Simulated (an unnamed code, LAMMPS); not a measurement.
# Aqueous Mg2+ and SO4 2-, 1.6 mol of salt per kg of water at 330 K (111 atoms): cost and accuracy of settings, part 2 of 4

Aim: see how far forces, energy, pressure and gap of aqueous Mg2+ and SO4 2-, 1.6 mol of salt per kg of water at 330 K (111 atoms) move when the settings change, and what each change costs. A setting counts as converged where the r.m.s. difference of forces stays under 1 % of the r.m.s. force.

unnamed code; Kohn-Sham DFT, PBE+D3(BJ), PAW (set soft_2), plane waves.

The cell: 39 O, 1 S, 70 H and 1 Mg. The network of contacts between molecules at the start is that of the classical potential that made the cell. The density was typed from a rule of thumb and may lie off the real one at this temperature. Only the Γ point is sampled in the main run, in a cell whose shortest periodic width is 10 Å.

So far. Step 3 (Plane-wave single point): The r.m.s. force component of 0.60 eV/Å and the pressure of -0.97 GPa set the scale for the differences below.

### 4. Dispersion D3(BJ)+ATM

The three-body term is added to the pairwise D3(BJ) of the reference. Such a term doesn't depend on the density, so the levels stay.

This step: Kohn-Sham DFT, PBE+D3(BJ) with three-body term, PAW (set soft_2), plane waves (unnamed code).

The input, input.yaml:

```yaml
crystal:
  lattice:
    - [10.16539, 0.0, 0.0]
    - [0.0, 10.16539, 0.0]
    - [0.0, 0.0, 10.16539]
  atoms:
    [... the 111 atom lines of step 3 ...]
kpoints:
  mp_grid: { grid: [1, 1, 1] }
hamiltonian:
  xc: pbe
  dispersion: d3bjatm
scf:
  occupations: { method: gaussian, width: 0.05 }
output:
  forces: true
  stress: true
  populations: true
  dos:
    method: { smearing: { sigma: 0.1 } }
    de: 0.1
    projected: { site_lists: { H: [H], Mg: [Mg], O: [O], S: [S] } }
  eigenvalues: true
```

On the command line:

```bash
$ dft run input.yaml --threads 8 --pin off --max-ram 15872MiB --backend cpu --events-out ev --progress --plain --runs-dir out
```

Numbers of over 12 decimals in the logs are rounded to 6 here.

Log:

```text
[...]
Crystal: 111 atoms, lattice volume = 1050.442 Å³
Basis set: ecut = 420 eV, 20377 PW (Γ), exchange–correlation on 144×144×144 points (8 copies of the dense FFT grid, shifted against one another)
Bands: 271, of which v1, the nominal top of the filled ones, is band 160 counted from 1 (159 counted from 0)
Symmetry: 1 space group operations
[...]
k-points: 1
[...]
SCF iter   1: F=—  HF=-26086.628018 eV  |F-HF|=—  |Δ(HF+E_count)|=         —  Δρ=3.07e-3  dr2=9.39e-2  ethr=1.77e-3  ⟨swp⟩=5.0  Hψ=1132  notcnv=0  defer=88
[...]
SCF iter   8: F=—  HF=-26086.559454 eV  |F-HF|=—  |Δ(HF+E_count)|=   5.37e-7  Δρ=4.53e-6  dr2=1.87e-7  ethr=3.16e-10  ⟨swp⟩=2.0  Hψ=323  notcnv=0  defer=104
SCF iter   9: F=-26086.559454 eV  HF=-26086.559454 eV  |F-HF|=2.62e-9  |Δ(HF+E_count)|=  8.88e-10  Δρ=1.37e-6  dr2=1.73e-8  ethr=3.13e-11  ⟨swp⟩=15.0  Hψ=1816  notcnv=0
SCF 1 converged in 9 iterations: F = -26086.559454 eV  dr2 = 1.73e-8
[...]
SCF converged after 9 iterations
Free energy (F): -26086.559454 eV
[...]
Internal energy: -26086.559454 eV  (E = F + TS)
E sigma→0 (E₀):  -26086.559454 eV
Fermi energy:    0.500026 eV
[...]
Σ components = -26086.559454   (vs F -26086.559454, Δ=0.00e0)
--- Forces (eV/Å), atoms counted from 1 ---
  atom   1  O     -1.37395910    -0.08757088    -0.00580183
  atom   2  S      0.11195831    -0.44040933     0.34521255
  atom   3  O      0.23521694    -0.93712869     2.99377788
  atom   4  O      0.69589319    -1.79731621    -2.76779090
[...]
atom 111  Mg     0.54758045    -0.32554336     0.33486569
  max |Σ_I F_I| component: 5.05e-5 eV/Å
--- Stress (GPa, compression-positive) ---
       -1.169643       0.437853      -0.083868
        0.437853      -1.063983      -0.118743
       -0.083868      -0.118743      -0.478775
  P = ⅓ Tr σ = -0.9041 GPa (-9.041 kbar)
--- Band table (eV) ---
[...]
--- Löwdin populations: 111 sites ---
  site symbol       q [e]
     0      O      6.7512
     1      S      3.4186
     2      O      6.7779
[...]
110     Mg      8.3753
  spilling = 0.011422 (of n_electrons = 320.000000)
```

Elapsed: 8.9 s, on 8 threads of Arm Neoverse V1, shared host; peak memory 1.2 GiB.

Forces differ from the reference by 0.24 meV/Å r.m.s., 0.039 % of their size; the pressure by +0.067 GPa.

### 5. Functional HSE06+D3(BJ)

HSE06 mixes in a quarter of exact exchange at short range, which counters self-interaction, at a higher cost. Besides, the parameters of the dispersion term change with the functional.

This step: Kohn-Sham DFT, HSE06+D3(BJ), PAW (set soft_2), plane waves (unnamed code).

input.yaml: that of step 4 with these lines changed.

```diff
@@ -10,4 +10,4 @@
 hamiltonian:
-  xc: pbe
-  dispersion: d3bjatm
+  xc: hse06
+  dispersion: d3bj
 scf:
```

Log:

```text
Warning: output.stress: scf.convergence.dr2_threshold = 1e-7 eV (the SCF's general default) is looser than the 1.6e-9 eV advised for a printed stress (1e-10 eV for each atom of the cell: 111, of which 16 are counted). What an SCF threshold leaves in a stress goes as its square root, and in the free energy as the threshold itself, and one threshold admits the most on a small cell: [...]
Warning: output.stress: scf.exx.energy_threshold = 1e-6 eV is looser than the 1.6e-7 eV advised for a stress under a hybrid functional (1e-8 eV for each atom of the cell: 111, of which 16 are counted). Every SCF of the exchange loop can meet its threshold on dr2 while the loop round them stops early: [...]
exact exchange: scf.exx.singularity resolves to wigner_seitz, which cuts the screened interaction at the faces of the exchange supercell's Wigner-Seitz cell, so that each pair interacts once, at the shortest of its separations (the periodic images that this leaves out come, [...]
[...]
Crystal: 111 atoms, lattice volume = 1050.442 Å³
Basis set: ecut = 420 eV, 20377 PW (Γ), exchange–correlation on 144×144×144 points (8 copies of the dense FFT grid, shifted against one another)
Bands: 271, of which v1, the nominal top of the filled ones, is band 160 counted from 1 (159 counted from 0)
Symmetry: 1 space group operations
[...]
k-points: 1
[...]
SCF iter   1: F=—  HF=-26085.987141 eV  |F-HF|=—  |Δ(HF+E_count)|=         —  Δρ=2.99e-3  dr2=8.97e-2  ethr=1.77e-3  ⟨swp⟩=14.0  Hψ=1526  notcnv=0
[...]
SCF iter   4: F=-26085.923613 eV  HF=-26085.924158 eV  |F-HF|=5.45e-4  |Δ(HF+E_count)|=   2.14e-3  Δρ=2.97e-4  dr2=5.89e-4  ethr=8.74e-7  ⟨swp⟩=4.0  Hψ=480  notcnv=0  defer=3
SCF 1 stopped early in 4 iterations: F = -26085.923613 eV  dr2 = 5.89e-4
[...]
Exchange kernel: α = 0.2500, screened, ω = 0.2079 Å⁻¹, Wigner–Seitz truncation, v(0) = 913.6732 eV·Å³, q-mesh 1×1×1, nearest image of the exchange supercell L = 10.17 Å, pair-density grid 50×50×50, without the augmentation charges, whose exchange is taken in its separable form (sized by the pseudopotential files, [...]
Frozen-core exchange: fock
SCF iter   1: F=—  HF=-26080.548397 eV  |F-HF|=—  |Δ(HF+E_count)|=         —  Δρ=6.08e-3  dr2=2.66e-1  ethr=1.84e-6  ⟨swp⟩=18.0  Hψ=1522  notcnv=0
[...]
SCF iter   5: F=—  HF=-26080.551199 eV  |F-HF|=—  |Δ(HF+E_count)|=   1.00e-3  Δρ=1.80e-4  dr2=2.82e-4  ethr=1.26e-7  ⟨swp⟩=6.0  Hψ=562  notcnv=0  defer=3
SCF iter   6: F=-26080.551110 eV  HF=-26080.551119 eV  |F-HF|=9.13e-6  |Δ(HF+E_count)|=   8.05e-5  Δρ=4.21e-5  dr2=1.27e-5  ethr=8.14e-8  ⟨swp⟩=5.0  Hψ=581  notcnv=0  defer=1
SCF 2 stopped early in 6 iterations: F = -26080.551110 eV  dr2 = 1.27e-5
  Residual-converged pass: ⟨swp⟩=4.0  Hψ=653  notcnv=0  max |occ|·‖R‖ = 4.1e-6 eV (tolerance 6.7e-6 eV)  dr2=1.29e-5  dr2_onsite=5.97e-7  max |Δocc| = 0.0e0
hybrid outer 1: dexx = +1.014e-1 eV, tail = 1.41e-4 eV
[...]
Frozen-core exchange: fock
SCF iter   1: F=—  HF=-26080.550020 eV  |F-HF|=—  |Δ(HF+E_count)|=         —  Δρ=2.76e-5  dr2=3.78e-6  ethr=2.21e-7  ⟨swp⟩=19.0  Hψ=909  notcnv=0
[...]
SCF iter   5: F=-26080.550022 eV  HF=-26080.550022 eV  |F-HF|=4.44e-10  |Δ(HF+E_count)|=   4.24e-9  Δρ=6.32e-7  dr2=3.11e-9  ethr=6.55e-12  ⟨swp⟩=5.0  Hψ=540  notcnv=0  defer=6
SCF 3 converged in 5 iterations: F = -26080.550022 eV  dr2 = 3.11e-9
[...]
hybrid outer 2: dexx = +1.496e-6 eV, tail = 2.49e-8 eV, Δε = 2.44e-3 eV (about 3.62e-5 eV left of the loop's levels), ΔF = 2.24e-3 eV/Å (tail 2.66e-4)
hybrid SCF converged: 2 outer / 11 inner (+4 warm-up), last move |dexx| = 1.50e-6 eV, tail = 2.49e-8 eV
Stability not checked: this state was not tested for a lower state beside it, because the functional holds exact exchange (a hybrid, or Hartree-Fock), whose exchange loop this test does not read (fock_operator; see scf.lower_state_search)
Free energy (F): -26080.550022 eV
Frozen-core exchange: fock
[...]
Internal energy: -26080.550022 eV  (E = F + TS)
E sigma→0 (E₀):  -26080.550022 eV
Fermi energy:    -0.004724 eV
[...]
Σ components = -26080.550022   (vs F -26080.550022, Δ=0.00e0)
--- Forces (eV/Å), atoms counted from 1 ---
  atom   1  O     -0.30180104    -0.04656913     0.05930433
  atom   2  S      0.30375524    -0.43412720     0.37403043
  atom   3  O     -0.16901718    -0.48145934     2.02742733
  atom   4  O      0.16422824    -1.22620739    -1.95486312
[...]
atom 111  Mg     0.55090586    -0.32087804     0.34286250
  max |Σ_I F_I| component: 1.98e-4 eV/Å
--- Stress (GPa, compression-positive) ---
       -3.748652       0.435323      -0.044917
        0.435323      -3.898430      -0.198307
       -0.044916      -0.198307      -2.989482
  P = ⅓ Tr σ = -3.5455 GPa (-35.455 kbar)
--- Band table (eV) ---
[...]
--- Löwdin populations: 111 sites ---
  site symbol       q [e]
     0      O      6.7834
     1      S      3.3544
     2      O      6.8099
[...]
110     Mg      8.3542
  spilling = 0.011447 (of n_electrons = 320.000000)
```

The job ended after 78 s (8 threads; peak memory 2.5 GiB; 9.6 min of CPU time).

The program notes that the exchange threshold is loose for the stress and the SCF threshold is loose for the stress.

Forces differ from the reference by 360 meV/Å r.m.s., 60 % of their size; the pressure by -2.6 GPa and the gap by +1.9 eV. It took 78 s and 15 cycles; the reference's time can't be set against it, since the two runs asked for unlike analyses.

Numbers from this run:

```yaml
free_energy: -26080.5500 eV
free_energy_per_atom: -234.9599 eV/atom
scf_cycles: 15
pressure: -3.546 GPa
r_m_s_force_component: 0.8002 eV/Å
longest_force: 2.313 eV/Å
fermi_energy: -0.004724 eV
spacing_of_highest_filled_and_lowest_empty_level: 6.348 eV
spilling_of_the_projection: 0.01145
```

Length of the force by element and coordination:

```tsv
element	coordination	atoms	mean length of the force (eV/Å)	spread	least	most
H	all	70	1.43	0.377	0.602	2.08
Mg	all	1	0.724	0	0.724	0.724
O	all	39	1.16	0.417	0.311	2.31
O	1	4	1.58	0.776	0.311	2.31
O	2	29	1.09	0.328	0.427	1.68
O	3	6	1.24	0.251	0.992	1.63
S	all	1	0.649	0	0.649	0.649
```

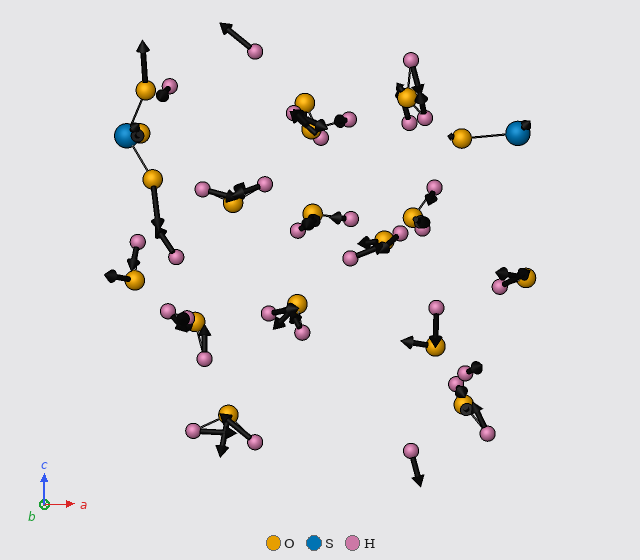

Forces as arrows; the longest in the cell is 2.31 eV/Å. Drawn is a slice 4 Å thick, seen along the normal of the ac plane. Bonds to atoms that aren't drawn are left out.

Löwdin charges by element and coordination (they lack the spilled electrons, 0.033 e an atom on average):

```tsv
element	coordination	atoms	mean charge (e)	spread	least	most
H	all	70	0.399	0.0102	0.377	0.428
Mg	all	1	1.65	0	1.65	1.65
O	all	39	-0.732	0.0363	-0.817	-0.668
O	1	4	-0.800	0.0137	-0.817	-0.783
O	2	29	-0.713	0.0191	-0.757	-0.668
O	3	6	-0.774	0.0094	-0.787	-0.765
S	all	1	2.65	0	2.65	2.65
```

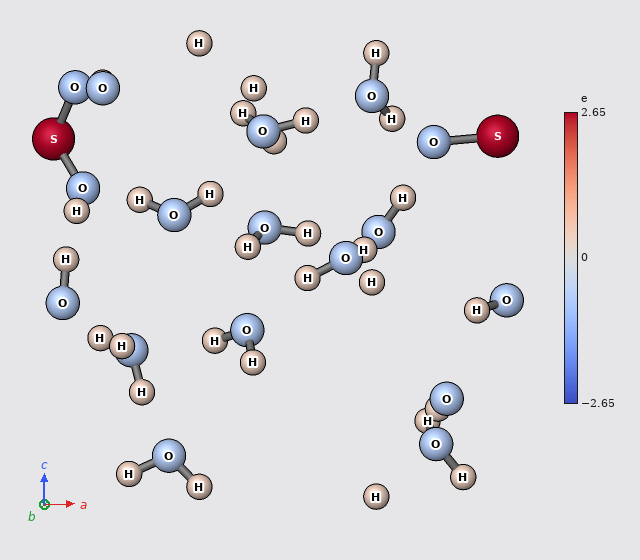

Atoms coloured by Löwdin charge. Drawn is a slice 4 Å thick, seen along the normal of the ac plane. Bonds to atoms that aren't drawn are left out.

Density of states as counts of states in windows of 1 eV (from the Fermi level), total and the larger projections:

```tsv
from (eV)	to (eV)	total	O p	H s
-18	-14	0.0	0.0	0.0
-14	-13	1.9	0.9	0.3
-13	-12	0.1	0.0	0.0
-12	-11	3.3	2.1	0.7
-11	-10	29.8	20.5	8.3
-10	-9	35.0	24.4	9.4
-9	-8	10.0	7.2	1.7
-8	-7	15.6	12.5	1.5
-7	-6	27.8	23.2	1.9
-6	-5	27.3	24.2	1.0
-5	-4	41.3	40.0	0.3
-4	-3	42.0	41.5	0.1
-3	3	0.0	0.0	0.0
3	4	2.0	0.1	1.2
4	5	3.8	0.3	2.2
```

Between -26 and -18 eV lie 76 more states.

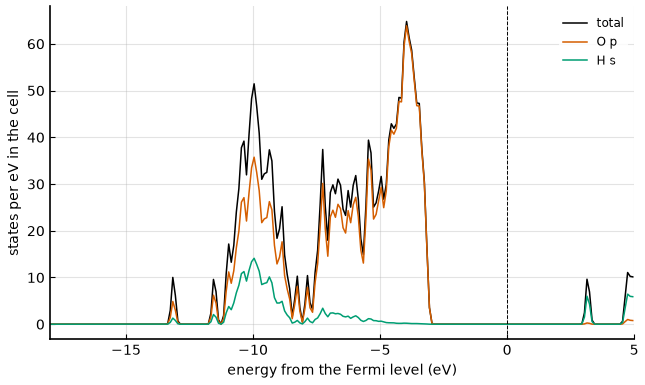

Total and projected density of states, with the broadening of the input.

The levels nearest the highest filled one (over half full), pooled over k-points and spins:

```tsv
level less the highest filled one (eV)	occupation
-0.279	2
-0.251	2
-0.200	2
-0.110	2
-0.097	2
0	2
6.35	0
7.90	0
8.08	0
8.31	0
8.43	0
8.52	0
```

### 6. Spin polarised

Spin is switched on, but no starting moments are typed.

This step: Kohn-Sham DFT, PBE+D3(BJ), PAW (set soft_2), plane waves (unnamed code).

input.yaml, the sections that differ from step 5:

```yaml
hamiltonian:
  xc: pbe
  dispersion: d3bj
scf:
  occupations: { method: gaussian, width: 0.05 }
  lower_state_search: "off"
output:
  forces: true
  stress: true
  populations: true
  dos:
    method: { smearing: { sigma: 0.15 } }
    de: 0.1
    projected: { site_lists: { H: [H], Mg: [Mg], O: [O], S: [S] } }
  eigenvalues: true
magnetization:
  spin_polarized: true
# crystal, kpoints: as in step 5
```

Log:

```text
[...]
Crystal: 111 atoms, lattice volume = 1050.442 Å³
Basis set: ecut = 420 eV, 20377 PW (Γ), exchange–correlation on 144×144×144 points (8 copies of the dense FFT grid, shifted against one another)
Bands: 271, of which v1, the nominal top of the filled ones, is band 160 counted from 1 (159 counted from 0)
Symmetry: 1 space group operations
[...]
k-points: 1
[...]
SCF iter   1: F=—  HF=-26126.179897 eV  |F-HF|=—  |Δ(HF+E_count)|=         —  Δρ=5.87e-2 (↑5.87e-2 ↓5.87e-2)  dr2=1.32e2  dr2_m=0.00e0  M=0.000 μB ∫|m|=0.000 μB  β_m=0.30  ethr=3.10e-3  ⟨swp⟩=6.0  Hψ=1245  notcnv=0  defer=48
[...]
spin=Collinear: Resta preconditioning applied to the charge; magnetization (m = ρ↑ − ρ↓) channel mixes plain (no charge-response kernel on spin).
SCF iter   2: F=—  HF=-26094.142829 eV  |F-HF|=—  |Δ(HF+E_count)|=    3.20e1  Δρ=2.82e-2 (↑2.82e-2 ↓2.82e-2)  dr2=2.86e1  dr2_m=0.00e0  M=0.000 μB ∫|m|=0.000 μB  β_m=0.41  ethr=3.10e-3  ⟨swp⟩=3.0  Hψ=484  notcnv=0  defer=104
SCF iter   3: F=—  HF=-26087.390589 eV  |F-HF|=—  |Δ(HF+E_count)|=    6.75e0  Δρ=1.32e-2 (↑1.32e-2 ↓1.32e-2)  dr2=3.69e0  dr2_m=0.00e0  M=0.000 μB ∫|m|=0.000 μB  β_m=0.64  ethr=3.10e-3  ⟨swp⟩=2.0  Hψ=478  notcnv=0  defer=104
[...]
SCF iter  10: F=—  HF=-26086.781590 eV  |F-HF|=—  |Δ(HF+E_count)|=   2.19e-6  Δρ=4.49e-6 (↑4.49e-6 ↓4.49e-6)  dr2=7.20e-7  dr2_m=0.00e0  M=0.000 μB ∫|m|=0.000 μB  β_m=0.62  ethr=8.26e-10  ⟨swp⟩=3.0  Hψ=330  notcnv=0  defer=104
SCF iter  11: F=-26086.781590 eV  HF=-26086.781590 eV  |F-HF|=3.21e-8  |Δ(HF+E_count)|=   4.08e-9  Δρ=9.57e-7 (↑9.57e-7 ↓9.57e-7)  dr2=3.32e-8  dr2_m=0.00e0  M=0.000 μB ∫|m|=0.000 μB  ethr=3.13e-11  ⟨swp⟩=14.0  Hψ=2260  notcnv=0
SCF 1 converged in 11 iterations: F = -26086.781590 eV  dr2 = 3.32e-8
[...]
SCF converged after 11 iterations
Magnetization: 0.0000 μB (160.0000 up, 160.0000 down)
Absolute magnetization: 0.0000 μB (∫|ρ↑−ρ↓|)
[...]
Per-site moments (μB) at R_I (Å): [(0.0, 0.606251), (0.0, 0.592038), (0.0, 0.594063), (0.0, 0.592038), (0.0, 0.592947), (0.0, 0.412496), (0.0, 0.412508), (0.0, 0.412496), [...]
Free energy (F): -26086.781590 eV
[...]
Internal energy: -26086.781590 eV  (E = F + TS)
E sigma→0 (E₀):  -26086.781590 eV
Fermi energy:    0.500041 eV
[...]
Σ components = -26086.781590   (vs F -26086.781590, Δ=0.00e0)
--- Forces (eV/Å), atoms counted from 1 ---
  atom   1  O     -1.37364934    -0.08770641    -0.00576560
  atom   2  S      0.11226991    -0.44070777     0.34508471
  atom   3  O      0.23526461    -0.93667464     2.99387992
  atom   4  O      0.69589614    -1.79706746    -2.76774902
[...]
atom 111  Mg     0.54736063    -0.32501883     0.33441138
  max |Σ_I F_I| component: 4.19e-5 eV/Å
--- Stress (GPa, compression-positive) ---
       -1.237106       0.437663      -0.083506
        0.437663      -1.131045      -0.118401
       -0.083506      -0.118401      -0.546270
  P = ⅓ Tr σ = -0.9715 GPa (-9.715 kbar)
--- Band table (eV) ---
[...]
--- Löwdin populations: 111 sites ---
  site symbol       q [e]    m [muB]
     0      O      6.7512     0.0000
     1      S      3.4186     0.0000
     2      O      6.7779     0.0000
[...]
110     Mg      8.3753     0.0000
  spilling = 0.011422 (of n_electrons = 320.000000)
```

It took 8.5 s on 8 threads; peak memory 1.4 GiB.

The program notes that spin was on with no starting moments.

Keys that differ from the reference: magnetization.spin_polarized = true and scf.lower_state_search = "off".

Forces differ from the reference by 0.012 meV/Å r.m.s., 0.0019 % of their size. The run ended on the unpolarised solution; from a start without moments that doesn't show that none is preferred.

The run gave:

* free energy: -26086.7816 eV
* free energy per atom: -235.0161 eV/atom
* SCF cycles: 11
* pressure: -0.9715 GPa
* r.m.s. force component: 0.5985 eV/Å
* longest force: 3.373 eV/Å
* Fermi energy: 0.5 eV
* gap (highest filled to lowest empty level): 4.486 eV
* spilling of the projection: 0.01142

Length of the force by element and coordination:

```tsv
element	coordination	atoms	mean length of the force (eV/Å)	spread	least	most
H	all	70	0.920	0.324	0.179	1.53
Mg	all	1	0.719	0	0.719	0.719
O	all	39	0.927	0.686	0.280	3.37
O	1	4	2.64	0.773	1.38	3.37
O	2	29	0.727	0.289	0.280	1.24
O	3	6	0.753	0.270	0.435	1.13
S	all	1	0.571	0	0.571	0.571
```

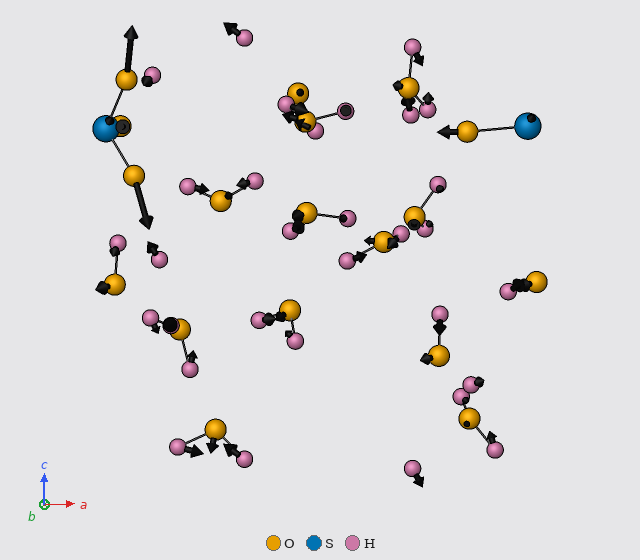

Forces as arrows; the longest in the cell is 3.37 eV/Å. Drawn is a slice 4 Å thick, seen along the normal of the ac plane. Bonds to atoms that aren't drawn are left out.

Löwdin charges by element and coordination (they lack the spilled electrons, 0.033 e an atom on average):

```tsv
element	coordination	atoms	mean charge (e)	spread	least	most
H	all	70	0.388	0.0106	0.367	0.418
Mg	all	1	1.62	0	1.62	1.62
O	all	39	-0.711	0.0357	-0.785	-0.647
O	1	4	-0.768	0.014	-0.785	-0.751
O	2	29	-0.693	0.019	-0.735	-0.647
O	3	6	-0.761	0.0095	-0.774	-0.752
S	all	1	2.58	0	2.58	2.58
```

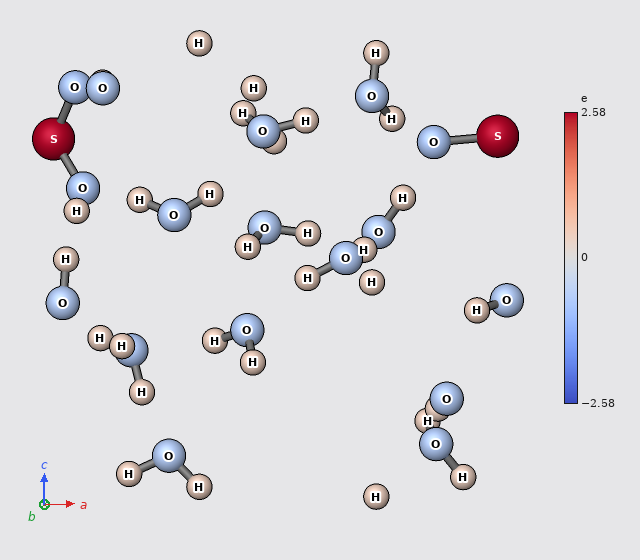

Atoms coloured by Löwdin charge. Drawn is a slice 4 Å thick, seen along the normal of the ac plane. Bonds to atoms that aren't drawn are left out.

Density of states as counts of states in windows of 1 eV (from the Fermi level), total and the larger projections:

```tsv
from (eV)	to (eV)	total up	total down	O p	H s	O s
-10	-9	15.0	15.0	20.4	8.4	0.4
-9	-8	17.9	17.9	24.9	9.7	0.5
-8	-7	4.9	4.9	7.0	1.7	0.5
-7	-6	7.8	7.8	12.4	1.5	1.4
-6	-5	14.6	14.6	24.3	2.0	2.4
-5	-4	13.9	13.9	24.7	1.0	1.7
-4	-3	22.0	22.0	42.8	0.3	0.5
-3	-2	18.6	18.6	36.7	0.1	0.1
-2	2	0.0	0.0	0.0	0.0	0.0
2	3	1.0	1.0	0.1	1.2	0.5
3	4	1.8	1.8	0.4	2.1	0.6
4	5	5.4	5.4	1.0	6.1	1.7
```

Between -26 and -10 eV lie 81 more states.

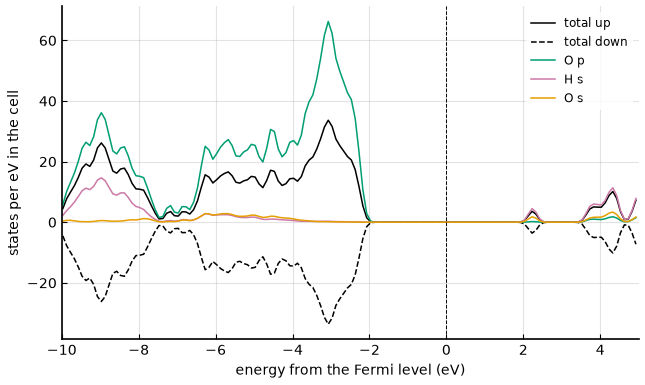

Total and projected density of states, with the broadening of the input. Down spins are drawn downwards.

The levels nearest the highest filled one (over half full), pooled over k-points and spins:

```tsv
level less the highest filled one (eV)	occupation
-0.107	1
-0.107	1
-0.0902	1
-0.0902	1
0	1
0	1
4.49	0
4.49	0
5.98	0
5.98	0
6.17	0
6.17	0
```

(Part 2 of 4 ends here.)

[Logs are printed without paths, hosts, clocks, repeated set-up lines and the standing remarks that a program may print on its own settings, such as how far it seeks lower states.]

[Hosts, paths, dates, database ids (printed as entryN), source tags and the programs' standing remarks are cut or masked in the printed files.]
